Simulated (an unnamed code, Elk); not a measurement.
**How far do independent atoms describe ScOs3?**

The structure of ScOs3 used here is made up (a known structure type with other elements) and was relaxed beforehand with PBE. The aim is the Fourier transform of its all-electron density, F(hkl), set beside the sum over free spherical atoms that refinements use.

Method: DFT, PBE, all-electron APW+lo, Dirac cores, scalar-relativistic bands, static density, no spin, in Elk 11.2.3 (patched build).

The structure was built from a prototype and need not be the compound's stable phase.

**1. Set-up**

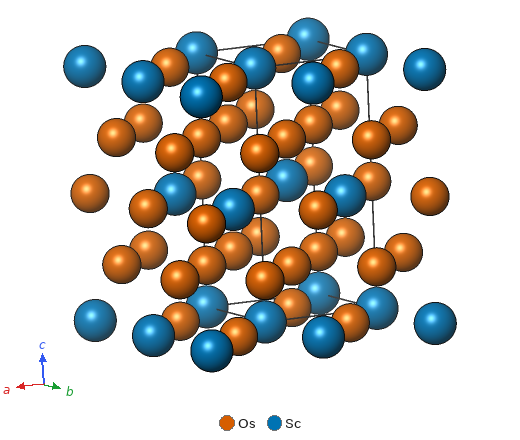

The cell as given, from a free direction (osmium orange, scandium blue). 2×2×1 cells are drawn. This picture shows the conventional cell, with its axes. Some periodic images of atoms are drawn too.

**2. Ground state and structure factors**

An all-electron density is needed, since X-rays see the cores too. Task 0 finds the density and task 195 Fourier-transforms it; tshift is off so that phases refer to the origin typed.

File elk.in:

```
tasks
  0
  195

xctype
  20

spinpol
  .false.

rgkmax
  7.0

gmaxvr
  14.0

lmaxo
  7

lmaxapw
  8

swidth
  0.002

tshift
  .false.

ramdisk
  .false.

hmaxvr
  5.5

maxscl
  120

epspot
  1e-06

sppath
  './'

avec
  -3.70757366454 3.70757366454 7.56880773727
  3.70757366454 -3.70757366454 7.56880773727
  3.70757366454 3.70757366454 -7.56880773727

atoms
  2
  'Os.in'
  3
  0.5000000000 0.5000000000 0.0000000000   0.000000 0.000000 0.000000
  0.2500000000 0.7500000000 0.5000000000   0.000000 0.000000 0.000000
  0.7500000000 0.2500000000 0.5000000000   0.000000 0.000000 0.000000
  'Sc.in'
  1
  -0.0000000000 -0.0000000000 0.0000000000   0.000000 0.000000 0.000000

ngridk
  8 8 8
```

On the command line:

```bash
OMP_NUM_THREADS=4 elk
```

Numbers of over 12 decimals in the logs are rounded to 6 here.

Output:

```text
┌─────────────────────────┐
│ Elk code version 11.2.3 │
└─────────────────────────┘

All units are atomic (Hartree, Bohr, etc.)

┌─────────────────────────────────────────────────┐
│ Ground-state run starting from atomic densities │
└─────────────────────────────────────────────────┘

Lattice vectors :
  -3.707573665       3.707573665       7.568807737
   3.707573665      -3.707573665       7.568807737
   3.707573665       3.707573665      -7.568807737

Reciprocal lattice vectors :
  0.1231826312E-16  0.8473446350      0.4150710076
  0.8473446350      0.1231826312E-16  0.4150710076
  0.8473446350      0.8473446350      0.1090151187E-16

Unit cell volume      :    416.1664272
Brillouin zone volume :   0.5960360982

Muffin-tin inner radius fraction :   0.1000000000E-01

Nuclei treated as point charges

Species : 1 (Os)
 parameters loaded from : Os.in
 name : osmium
 nuclear charge    :   -76.00000000
 electronic charge :    76.00000000
 atomic mass :    346768.0767
 muffin-tin radius :    2.596650480
 number of radial points in muffin-tin :   1393
 inner part over the whole radius :   0.9962900634E-02
 number on inner part of muffin-tin    :    998
 approximate nuclear radius :   0.1019601503E-03
 number of mesh points to nuclear radius :    524
 atomic positions (lattice), magnetic fields (Cartesian) :
  1 :   0.50000000  0.50000000  0.00000000    0.00000000  0.00000000  0.00000000
  2 :   0.25000000 -0.25000000  0.50000000    0.00000000  0.00000000  0.00000000
  3 :  -0.25000000  0.25000000  0.50000000    0.00000000  0.00000000  0.00000000

Species : 2 (Sc)
 parameters loaded from : Sc.in
 name : scandium
 nuclear charge    :   -21.00000000
 electronic charge :    21.00000000
 atomic mass :    81949.61073
 muffin-tin radius :    2.400000000
 number of radial points in muffin-tin :    993
 inner part over the whole radius :   0.9898716403E-02
 number on inner part of muffin-tin    :    698
 approximate nuclear radius :   0.6711386133E-04
 number of mesh points to nuclear radius :    323
 atomic positions (lattice), magnetic fields (Cartesian) :
  1 :   0.00000000  0.00000000  0.00000000    0.00000000  0.00000000  0.00000000

Total number of atoms per unit cell :    4
Total muffin-tin volume :    277.9198532
 ratio of muffin-tin to unit cell volume :   0.6678094027

Spin treatment :
 spin-unpolarised

Number of Bravais lattice symmetries :   16
Number of crystal symmetries         :   16
Crystal has inversion symmetry
Real symmetric eigensolver will be used

k-point grid :      8     8     8
k-point offset :    0.000000000       0.000000000       0.000000000
k-point set is reduced with full crystal symmetry group
Total number of k-points :       59

Muffin-tin radius times maximum |G+k| :    7.000000000
 using average radius
Maximum |G+k| for APW functions       :    2.747805047
Maximum (1/2)|G+k|²                   :    3.775216289
Maximum |G| for potential and density :    14.00000000
Constant for pseudocharge density :    9
 order of it for each species :   16  16
 order of it for pair densities of each species (exact exchange by exxq0 0: 17) :   10   8
Radial integration step length :    1

G-vector grid sizes :     42    42    42
Number of G-vectors :    19261

Maximum angular momentum used for
 APW functions            :    8
 outer part of muffin-tin :    7
 inner part of muffin-tin :    2

Total nuclear charge    :   -249.0000000
Total core charge       :    148.0000000
Total valence charge    :    101.0000000
Total excess charge     :    0.000000000
Total electronic charge :    249.0000000

Effective Wigner radius, rₛ :   0.7361952797

Number of empty states         :     16
Total number of valence states :     67
Total number of core states    :    148

Third-order local-orbitals added for an l without core states : T
Total number of local-orbitals :    135

Exchange-correlation functional :     20     0     0
 Perdew-Burke-Ernzerhof, Phys. Rev. Lett. 77, 3865 (1996)
 gradient requirement :    1
[...]
xc potential                :     -1372.2098245042
 exchange                    :     -1046.7386101275
 correlation                 :     -14.891037933486
 electron entropic           :    -0.15995931759298E-02
 total energy                :     -52611.829699295

Density of states at Fermi energy :    119.1383743
 (states/Hartree/unit cell)

Estimated indirect band gap :   0.4701617773E-03
 from k-point 10 to k-point 8
Estimated direct band gap   :   0.7170417869E-02
 at k-point 9

Charges :
 core                        :    148.0000000
 valence                     :    101.0000000
 interstitial                :    5.948993735
 muffin-tins (core leakage)
  species : 1 (Os)
   atom 1                    :    74.43118925     ( -0.1916784313E-06)
   atom 2                    :    74.44918207     ( -0.1917069383E-06)
[...]
species : 2 (Sc)
[...]
total in muffin-tins        :    243.0510063
 total calculated charge     :    248.9998048
 total charge                :    249.0000000
 error                       :   0.1951660714E-03

RMS change in Kohn-Sham potential (target) :   0.2485181848     (  0.1000000000E-05)
Absolute change in total energy (target)   :   0.7334826730     (  0.1000000000E-03)

[... loops 3 to 15 left out ...]

┌──────────────────┐
│ Loop number : 16 │
└──────────────────┘

Energies :
 Fermi                       :     0.423447
 sum of occupied eigenvalues :     -32228.937160540
 electron kinetic            :      59626.995076862
 core electron kinetic       :      57322.753598277
 Coulomb                     :     -111174.47213779
 Coulomb potential           :     -90465.954278927
 nuclear-nuclear             :     -5107.1560236806
 electron-nuclear            :     -121797.57381261
 Hartree                     :      15730.257698497
 Madelung                    :     -65941.494998326
 xc potential                :     -1389.9779584747
 exchange                    :     -1047.7393278853
 correlation                 :     -14.887335886872
 electron entropic           :    -0.19481580809677E-02
 total energy                :     -52610.105672858

Density of states at Fermi energy :    149.6440487
 (states/Hartree/unit cell)

Estimated indirect band gap :   0.1837744579E-03
 from k-point 20 to k-point 27
Estimated direct band gap   :   0.3573864442E-02
 at k-point 41

Charges :
 core                        :    148.0000000
 valence                     :    101.0000000
 interstitial                :    5.421807237
 muffin-tins (core leakage)
  species : 1 (Os)
[...]
species : 2 (Sc)
[...]
total in muffin-tins        :    243.5781928
 total calculated charge     :    248.9995224
 total charge                :    249.0000000
 error                       :   0.4776416437E-03

RMS change in Kohn-Sham potential (target) :   0.9510819360E-07 (  0.1000000000E-05)
Absolute change in total energy (target)   :   0.6192065484E-05 (  0.1000000000E-03)

Convergence targets achieved

┌──────────────────┐
│ Loop number : 17 │
└──────────────────┘

Energies :
 Fermi                       :     0.423447
 sum of occupied eigenvalues :     -32228.937162796
 electron kinetic            :      59626.995081476
 core electron kinetic       :      57322.753603442
 Coulomb                     :     -111174.47213851
 Coulomb potential           :     -90465.954283552
 nuclear-nuclear             :     -5107.1560236806
 electron-nuclear            :     -121797.57381098
 Hartree                     :      15730.257696147
 Madelung                    :     -65941.494996737
 xc potential                :     -1389.9779607198
 exchange                    :     -1047.7393278176
 correlation                 :     -14.887335865401
 electron entropic           :    -0.19481580611837E-02
 total energy                :     -52610.105668878

Density of states at Fermi energy :    149.6440368
 (states/Hartree/unit cell)

Estimated indirect band gap :   0.1837746498E-03
 from k-point 20 to k-point 27
Estimated direct band gap   :   0.3573857843E-02
 at k-point 41

Charges :
 core                        :    148.0000000
 valence                     :    101.0000000
 interstitial                :    5.421806775
 muffin-tins (core leakage)
  species : 1 (Os)
[...]
atom 2                    :    74.71542032     ( -0.1985306426E-06)
   atom 3                    :    74.71542032     ( -0.1985306426E-06)
  species : 2 (Sc)
   atom 1                    :    19.44874836     ( -0.2162420980E-06)
 total in muffin-tins        :    243.5781932
 total calculated charge     :    248.9995224
 total charge                :    249.0000000
 error                       :   0.4776418790E-03

┌──────────────────────────────┐
│ Self-consistent loop stopped │
└──────────────────────────────┘

Wrote STATE.OUT
```

The job ended after 56 s (4 threads of Intel Xeon Platinum 8488C (Sapphire Rapids), shared host; peak memory 0.27 GiB).

SFACRHO.OUT:

```text

h k l indices transformed by vhmat matrix:
   1.000000000       0.000000000       0.000000000    
   0.000000000       1.000000000       0.000000000    
   0.000000000       0.000000000       1.000000000    

      h      k      l  multipl.   |H|            Re(F)            Im(F)           |F|

      0      0      0      1   0.0000000       249.00000      0.19296410E-16   249.00000    
      1      1     -1      2  0.83014202      -52.419145     -0.33320935E-13   52.419145    
     -1      0      1      8  0.94354484      -51.761996     -0.11511246E-13   51.761996    
      0      0     -1      4   1.1983263      -50.072757     -0.21125595E-13   50.072757    
      0     -2      1      8   1.4577797       202.39007     -0.11758741E-13   202.39007    
      1      2     -2      8   1.5061701      -47.843200      0.13857355E-12   47.843200    
     -2     -2      2      2   1.6602840       194.82470      0.21283985E-15   194.82470    
     -1      1     -1      4   1.6946893       193.40308      0.12241322E-13   193.40308    
      0      2     -2      8   1.8870897      -45.241943     -0.42721642E-13   45.241943    
      0     -1     -1     16   1.9396517      -44.757560     -0.11596924E-13   44.757560    
      3      1     -2      8   2.0475666      -44.044525     -0.80310927E-13   44.044525    
     -2     -3      2      8   2.2416716      -42.983424     -0.34657683E-13   42.983424    
     -2     -1      0     16   2.2672715      -42.748919     -0.11550508E-12   42.748919    
     -1     -3      3      8   2.3724491       170.79897     -0.13073335E-13   170.79897    
      0      0      2      4   2.3966525       170.15509     -0.17246198E-13   170.15509    
     -3     -3      3      2   2.4904260      -41.167997      0.44790960E-12   41.167997    
      3     -1     -1      8   2.5363516      -41.061642     -0.94327360E-13   41.061642    
      2     -1      1      8   2.5756980      -40.833747      0.57664335E-14   40.833747
```

Elk indexes on the primitive cell of elk.in and gives |H| = 4π sin θ/λ in inverse bohr. Below, one row stands for each form hkl of the conventional cell (m members, Friedel mates merged), F is for one primitive cell and the density is static (no thermal factor). Free-atom factors are Waasmaier and Kirfel's, and R is Σm||F|−|F'||/Σm|F|.

```
hkl   m  sin θ/λ (Å⁻¹)  abs F, DFT  neutral atoms   diff.
002   2          0.125      52.419         52.562  -0.143
101   8          0.142      51.762         51.816  -0.053
110   4          0.180      50.073         50.026  +0.047
112   8          0.219     202.390        202.962  -0.572
103   8          0.227      47.843         47.877  -0.034
004   2          0.250     194.825        195.462  -0.637
200   4          0.255     193.403        194.212  -0.809
202   8          0.284      45.242         45.333  -0.091
211  16          0.292      44.758         44.989  -0.232
114   8          0.308      44.044         44.285  -0.241
105   8          0.337      42.983         43.029  -0.046
213  16          0.341      42.749         42.864  -0.116
204   8          0.357     170.799        170.965  -0.166
220   4          0.360     170.155        170.187  -0.032
```

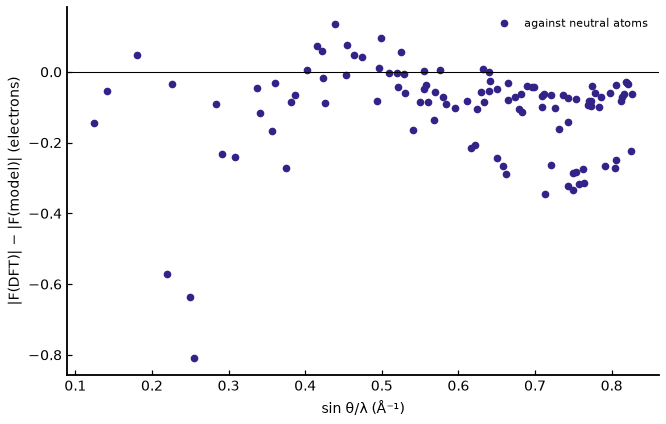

Difference between the calculated structure factors and the independent-atom ones.

**3. The highest occupied states alone**

An energy window below the Fermi level keeps the highest occupied states, to see at which angles they scatter; shallow core shells can lie inside it and anion s states outside. No new self-consistency is needed.

elk.in: that of step 2 with these lines changed.

```diff
@@ -1,3 +1,2 @@
 tasks
-  0
   195
@@ -40,2 +39,5 @@
 
+wsfac
+  -0.017550 0.723450
+
 sppath
```

On the command line:

```bash
OMP_NUM_THREADS=4 elk
```

Output:

```text
┌─────────────────────────────────┐
│ Elk code version 11.2.3 started │
└─────────────────────────────────┘

Info(readinput): the functional depends on the density's gradient
 muffin-tin radial points multiplied by    2.00000
 (not where nrmtscf is given)

┌────────────────────┐
│ Current task : 195 │
└────────────────────┘
Info(checkmt): changed muffin-tin radius of species 1 (Os) from   2.8000 to   2.5967

Info(sfacrho): density structure factors written to SFACRHO.OUT

 Energy window :  -0.1755000000E-01  0.7234500000

┌──────────────────┐
│ Elk code stopped │
└──────────────────┘
```

Wall time 5.6 s (4 threads); peak memory 0.16 GiB; 9.6 s of CPU time.

States within 12 eV below the Fermi level hold 27.00 electrons; any levels below the window count with the cores. Their amplitudes can exceed the total, where window and core parts have opposite phase:

```
hkl  sin θ/λ (Å⁻¹)  abs F, window  abs F, all
002          0.125          3.411      52.419
101          0.142          3.051      51.762
110          0.180          2.168      50.073
112          0.219          4.744     202.390
103          0.227          1.145      47.843
004          0.250          3.059     194.825
200          0.255          2.653     193.403
202          0.284          0.361      45.242
211          0.292          0.143      44.758
114          0.308          0.006      44.044
```

**4. Another try**

In this try the input is made faulty on purpose, to show what that does.

The input is changed as shown.

elk.in: that of step 3 with these lines changed.

```diff
@@ -1,2 +1,3 @@
 tasks
+  0
   195
@@ -34,3 +35,3 @@
 maxscl
-  120
+  40
 
@@ -39,7 +40,7 @@
 
-wsfac
-  -0.017550 0.723450
-
 sppath
   './'
+
+scale
+  0.52917721
```

On the command line:

```bash
OMP_NUM_THREADS=4 elk
```

Output:

```text
┌─────────────────────────┐
│ Elk code version 11.2.3 │
└─────────────────────────┘

All units are atomic (Hartree, Bohr, etc.)

┌─────────────────────────────────────────────────┐
│ Ground-state run starting from atomic densities │
└─────────────────────────────────────────────────┘

Lattice vectors :
  -1.961963488       1.961963488       4.005240561
   1.961963488      -1.961963488       4.005240561
   1.961963488       1.961963488      -4.005240561

Reciprocal lattice vectors :
 -0.1446915771E-16   1.601249296      0.7843705279
[...]
│ Self-consistent loop stopped │
└──────────────────────────────┘

Warning : levels lie under every linearisation energy and are empty :   -5.743208962      -5.354000000

Warning : the lowest level lies among the core levels :   -5.743208962      -3.189111669

Warning : core states of species 1 leak from the muffin-tin :   0.9810609322E-01

Warning : the occupied levels lie far from the species files' linearisation energy :    4.210518695

Warning : deep shells out of the core aren't found, electrons there and wanted :   66.1133       68.0000

Warning : more electrons lie deep than the shells out of the core hold :   36.9492       24.0000

Wrote STATE.OUT
[key lines of the parts left out:]
total energy                :     -52836.852809337
```

It took 2 min on 4 threads; peak memory 0.24 GiB.

The run stopped without converging, so none of its numbers is a property of the system.

The fault put into the input: lattice vectors in angstrom read as bohr.

(Part 1 of 2 ends here.)

[Logs are printed without paths, hosts, clocks, repeated set-up lines and the standing remarks that a program may print on its own settings, such as how far it seeks lower states.]

[Hosts, paths, dates, database ids (printed as entryN), source tags and the programs' standing remarks are cut or masked in the printed files.]
